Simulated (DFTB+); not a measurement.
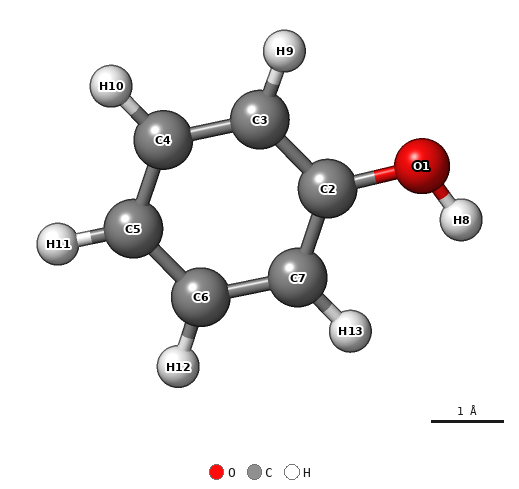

**Figure 1.** The structure as given in the input (ball-and-stick view, seen at a tilt; atoms are numbered from 1 in the order of the input). Bond lengths as drawn: C–C 1.38 to 1.39 Å, C–H 1.08 Å, C–O 1.36 Å and H–O 0.96 Å.

# C6H6O: geometry relaxation (part 1 of 2)

- system: C6H6O, SMILES Oc1ccccc1
- method: DFTB2, R-SCC (DFTB+ 25.1)

The geometry comes from this level: GFN2-xTB.

The input (dftb_in.hsd):
```
Geometry = xyzFormat {
  <<< "input.xyz"
}
Driver = GeometryOptimisation {
  Optimiser = Rational {}
  MaxSteps = 100
  Convergence {
    GradElem = 0.001
  }
  AppendGeometries = Yes
}
Hamiltonian = DFTB {
  SCC = Yes
  SlaterKosterFiles = Type2FileNames {
    Prefix = "slakos/"
    Separator = ""
    Suffix = ".spl"
    LowerCaseTypeName = Yes
  }
  MaxAngularMomentum {
    O = "p"
    C = "p"
    H = "s"
  }
}
Analysis {
  PrintForces = Yes
}
Options {
  WriteResultsTag = Yes
}
ParserOptions {
  ParserVersion = 14
}
```

File input.xyz:
```
13

O      0.033650    -2.135090     1.278440
C      0.029220    -0.968900     0.576290
C      1.234590    -0.511040     0.052910
C      1.267950     0.669130    -0.663270
C      0.109290     1.401940    -0.866180
C     -1.088970     0.946210    -0.346030
C     -1.132890    -0.234750     0.373350
H     -0.858900    -2.336530     1.584220
H      2.126460    -1.093030     0.221750
H      2.206090     1.020000    -1.066880
H      0.141380     2.323260    -1.427110
H     -1.997300     1.510070    -0.498790
H     -2.070560    -0.591270     0.781280
```

Launch command:
```bash
dftb+ > output.log
```

Log:
```
|  DFTB+ development version (commit: a23bfb2)

Reading input file 'dftb_in.hsd'
Parser version: 14

--------------------------------------------------------------------------------
Reading SK-files:
./slakos/oo.spl
./slakos/oc.spl
./slakos/oh.spl
./slakos/cc.spl
./slakos/ch.spl
./slakos/hh.spl
Done.

Processed input in HSD format written to 'dftb_pin.hsd'

Starting initialization...
--------------------------------------------------------------------------------
OpenMP threads:              1
Chosen random seed:          13904394
Current stacksize:           unlimited
Mode:                        Geometry optimisation relaxation
Self consistent charges:     Yes
SCC-tolerance:                 0.100000E-04
Max. scc iterations:                    100
Shell resolved Hubbard:      No
Spin polarisation:           No
Nr. of up electrons:            18.000000
Nr. of down electrons:          18.000000
Periodic boundaries:         No
Electronic solver:           Relatively robust
Mixer:                       Broyden mixer
Mixing parameter:                  0.200000
Nr. of chrg. vec. in memory:            100
Max. SCC-cycles:                        100
Max. nr. of geometry steps:             100
Electronic temperature:              0.100000E-07 H      0.272114E-06 eV
Initial charges:             Set automatically (system chrg:   0.000E+00)
Included shells:             O:  s, p
                             C:  s, p
                             H:  s
Extra options:
                             Mulliken analysis
                             Force calculation
Force type                   original

--------------------------------------------------------------------------------

***  Geometry step: 0

 iSCC Total electronic   Diff electronic      SCC error
    1   -0.16397947E+02    0.00000000E+00    0.52202521E+00
    2   -0.16403323E+02   -0.16397947E+02    0.37197599E+00
    3   -0.16408124E+02   -0.53760194E-02    0.43866054E-01
    4   -0.16408270E+02   -0.48011392E-02    0.11458573E-01
    5   -0.16408275E+02   -0.14625976E-03    0.49532035E-02
    6   -0.16408278E+02   -0.52794686E-05    0.19792721E-02
    7   -0.16408278E+02   -0.25476690E-05    0.24232387E-03
    8   -0.16408278E+02   -0.18866454E-06    0.90898151E-04
    9   -0.16408278E+02   -0.52721099E-08    0.14586812E-04
   10   -0.16408278E+02   -0.16193731E-08    0.57352775E-05

Total Energy:                      -15.8925456484 H         -432.4582 eV
Extrapolated to 0K:                -15.8925456484 H         -432.4582 eV
Total Mermin free energy:          -15.8925456484 H         -432.4582 eV
Force related energy:              -15.8925456484 H         -432.4582 eV

total energy  -1.5892546E+01 H       energy change -1.5892546E+01 H
gradient norm  3.7082609E-02 H/a0    max. gradient  1.3030568E-02 H/a0
step length    0.0000000E+00 a0      max. step      0.0000000E+00 a0

--------------------------------------------------------------------------------

***  Geometry step: 1

 iSCC Total electronic   Diff electronic      SCC error
    1   -0.16395409E+02    0.00000000E+00    0.48649481E-02
    2   -0.16395410E+02    0.12869459E-01    0.31466863E-02
    3   -0.16395410E+02   -0.94978687E-06    0.51454351E-03
    4   -0.16395410E+02   -0.45610158E-06    0.12413067E-03
    5   -0.16395410E+02   -0.39922845E-07    0.24569664E-04
    6   -0.16395410E+02   -0.20003803E-08    0.13629431E-04
    7   -0.16395410E+02   -0.39428016E-10    0.13893207E-05

Total Energy:                      -15.8936377326 H         -432.4879 eV
Extrapolated to 0K:                -15.8936377326 H         -432.4879 eV
Total Mermin free energy:          -15.8936377326 H         -432.4879 eV
Force related energy:              -15.8936377326 H         -432.4879 eV

total energy  -1.5893638E+01 H       energy change -1.0920842E-03 H
gradient norm  2.6168364E-02 H/a0    max. gradient  9.8513472E-03 H/a0
step length    3.7031755E-02 a0      max. step      1.3012698E-02 a0

--------------------------------------------------------------------------------

***  Geometry step: 2

 iSCC Total electronic   Diff electronic      SCC error
    1   -0.16364784E+02    0.00000000E+00    0.56338559E-02
    2   -0.16364786E+02    0.30626421E-01    0.33797931E-02
    3   -0.16364788E+02   -0.27251200E-05    0.81506096E-03
    4   -0.16364788E+02   -0.12245417E-05    0.27294267E-03
    5   -0.16364788E+02   -0.55011959E-07    0.38833170E-04
    6   -0.16364788E+02   -0.33588741E-08    0.16922228E-04
    7   -0.16364788E+02   -0.82447826E-10    0.23840499E-05

Total Energy:                      -15.8950735194 H         -432.5270 eV
Extrapolated to 0K:                -15.8950735194 H         -432.5270 eV
Total Mermin free energy:          -15.8950735194 H         -432.5270 eV
Force related energy:              -15.8950735194 H         -432.5270 eV

total energy  -1.5895074E+01 H       energy change -1.4357868E-03 H
gradient norm  1.4309204E-02 H/a0    max. gradient  9.1979266E-03 H/a0
step length    9.2718711E-02 a0      max. step      3.3313229E-02 a0

--------------------------------------------------------------------------------

***  Geometry step: 3

 iSCC Total electronic   Diff electronic      SCC error
    1   -0.16356398E+02    0.00000000E+00    0.19145827E-02
    2   -0.16356398E+02    0.83898319E-02    0.11675175E-02
    3   -0.16356398E+02   -0.40340095E-06    0.32383886E-03
    4   -0.16356398E+02   -0.14730492E-06    0.64591306E-04
    5   -0.16356398E+02   -0.14363366E-07    0.11642801E-04
    6   -0.16356398E+02   -0.79614182E-09    0.59372847E-05

Total Energy:                      -15.8952725822 H         -432.5324 eV
Extrapolated to 0K:                -15.8952725822 H         -432.5324 eV
Total Mermin free energy:          -15.8952725822 H         -432.5324 eV
Force related energy:              -15.8952725822 H         -432.5324 eV

total energy  -1.5895273E+01 H       energy change -1.9906273E-04 H
gradient norm  7.1004586E-03 H/a0    max. gradient  4.6159464E-03 H/a0
step length    3.3544326E-02 a0      max. step      1.3418465E-02 a0

--------------------------------------------------------------------------------

***  Geometry step: 4

 iSCC Total electronic   Diff electronic      SCC error
    1   -0.16355005E+02    0.00000000E+00    0.12740221E-02
    2   -0.16355005E+02    0.13933075E-02    0.84460856E-03
    3   -0.16355005E+02   -0.38277317E-07    0.14989600E-03
    4   -0.16355005E+02   -0.19095648E-07    0.40977371E-04
    5   -0.16355005E+02   -0.36643648E-08    0.32373287E-05

Total Energy:                      -15.8953072772 H         -432.5333 eV
Extrapolated to 0K:                -15.8953072772 H         -432.5333 eV
Total Mermin free energy:          -15.8953072772 H         -432.5333 eV
Force related energy:              -15.8953072772 H         -432.5333 eV

total energy  -1.5895307E+01 H       energy change -3.4695030E-05 H
gradient norm  3.6019196E-03 H/a0    max. gradient  1.8761726E-03 H/a0
step length    1.1000317E-02 a0      max. step      5.2108541E-03 a0

--------------------------------------------------------------------------------

***  Geometry step: 5

 iSCC Total electronic   Diff electronic      SCC error
    1   -0.16355456E+02    0.00000000E+00    0.71660045E-03
    2   -0.16355456E+02   -0.45094623E-03    0.45401204E-03
    3   -0.16355456E+02   -0.18169708E-07    0.81788647E-04
    4   -0.16355456E+02   -0.87162775E-08    0.21833049E-04
    5   -0.16355456E+02   -0.87129237E-09    0.50003173E-05

Total Energy:                      -15.8953218920 H         -432.5337 eV
Extrapolated to 0K:                -15.8953218920 H         -432.5337 eV
Total Mermin free energy:          -15.8953218920 H         -432.5337 eV
Force related energy:              -15.8953218920 H         -432.5337 eV

total energy  -1.5895322E+01 H       energy change -1.4614823E-05 H
gradient norm  3.1370189E-03 H/a0    max. gradient  1.8530094E-03 H/a0
step length    5.9515575E-03 a0      max. step      3.9402415E-03 a0

--------------------------------------------------------------------------------

***  Geometry step: 6

 iSCC Total electronic   Diff electronic      SCC error
    1   -0.16356183E+02    0.00000000E+00    0.11925164E-02
    2   -0.16356183E+02   -0.72644942E-03    0.73711142E-03
    3   -0.16356183E+02   -0.55717553E-07    0.10422631E-03
    4   -0.16356183E+02   -0.19003750E-07    0.14090834E-04
    5   -0.16356183E+02   -0.15984405E-08    0.43755968E-05

Total Energy:                      -15.8953412594 H         -432.5342 eV
Extrapolated to 0K:                -15.8953412594 H         -432.5342 eV
Total Mermin free energy:          -15.8953412594 H         -432.5342 eV
Force related energy:              -15.8953412594 H         -432.5342 eV

total energy  -1.5895341E+01 H       energy change -1.9367390E-05 H
gradient norm  3.1169335E-03 H/a0    max. gradient  2.1325660E-03 H/a0
step length    1.1329781E-02 a0      max. step      5.9863747E-03 a0

--------------------------------------------------------------------------------

***  Geometry step: 7

 iSCC Total electronic   Diff electronic      SCC error
    1   -0.16356293E+02    0.00000000E+00    0.64861228E-03
    2   -0.16356293E+02   -0.11067327E-03    0.41462426E-03
    3   -0.16356293E+02   -0.26811250E-07    0.11119234E-03
    4   -0.16356293E+02   -0.11378635E-07    0.27218164E-04
    5   -0.16356293E+02   -0.49351812E-09    0.39757718E-05

Total Energy:                      -15.8953530090 H         -432.5346 eV
Extrapolated to 0K:                -15.8953530090 H         -432.5346 eV
Total Mermin free energy:          -15.8953530090 H         -432.5346 eV
Force related energy:              -15.8953530090 H         -432.5346 eV

total energy  -1.5895353E+01 H       energy change -1.1749572E-05 H
gradient norm  2.2350501E-03 H/a0    max. gradient  1.3297089E-03 H/a0
step length    1.0362898E-02 a0      max. step      4.6261032E-03 a0

--------------------------------------------------------------------------------

***  Geometry step: 8

 iSCC Total electronic   Diff electronic      SCC error
    1   -0.16356013E+02    0.00000000E+00    0.22464265E-03
    2   -0.16356013E+02    0.28038237E-03    0.17186267E-03
    3   -0.16356013E+02   -0.80603861E-08    0.83889588E-04
    4   -0.16356013E+02   -0.50063669E-08    0.57169842E-05

Total Energy:                      -15.8953584011 H         -432.5347 eV
Extrapolated to 0K:                -15.8953584011 H         -432.5347 eV
Total Mermin free energy:          -15.8953584011 H         -432.5347 eV
Force related energy:              -15.8953584011 H         -432.5347 eV

total energy  -1.5895358E+01 H       energy change -5.3921173E-06 H
gradient norm  1.5630147E-03 H/a0    max. gradient  7.2686043E-04 H/a0
step length    6.1503956E-03 a0      max. step      3.4724739E-03 a0

Geometry converged

--------------------------------------------------------------------------------
--------------------------------------------------------------------------------
SCC                                    +       0.06 ( 79.4%)       0.18 ( 91.8%)
Post-SCC processing                    +       0.01 ( 16.8%)       0.01 (  6.7%)
--------------------------------------------------------------------------------
Missing                                +       0.00 (  3.8%)       0.00 (  1.5%)
Total                                  =       0.08 (100.0%)       0.19 (100.0%)
--------------------------------------------------------------------------------
```

File detailed.out:
```
Fermi distribution function

Geometry optimization step: 8

********************************************************************************
 iSCC Total electronic   Diff electronic      SCC error
    4   -0.16356013E+02   -0.50063669E-08    0.57169842E-05
********************************************************************************

 Total charge:    -0.00000000

 Atomic gross charges (e)
 Atom           Charge
    1      -0.36585251
    2       0.24625933
    3      -0.14426834
    4      -0.04990287
    5      -0.10136752
    6      -0.04461039
    7      -0.17221609
    8       0.29664066
    9       0.08043146
   10       0.06335762
   11       0.06501270
   12       0.06273834
   13       0.06377761

Nr. of electrons (up):     36.00000000
Atom populations (up)
 Atom       Population
    1       6.36585251
    2       3.75374067
    3       4.14426834
    4       4.04990287
    5       4.10136752
    6       4.04461039
    7       4.17221609
    8       0.70335934
    9       0.91956854
   10       0.93664238
   11       0.93498730
   12       0.93726166
   13       0.93622239
```

Timing: the DFTB+ run behind this (13 atoms in its input) took 0.26 s of wall time on one thread of Intel Xeon Platinum 8488C (Sapphire Rapids). The host was shared with other jobs, which can slow a run.
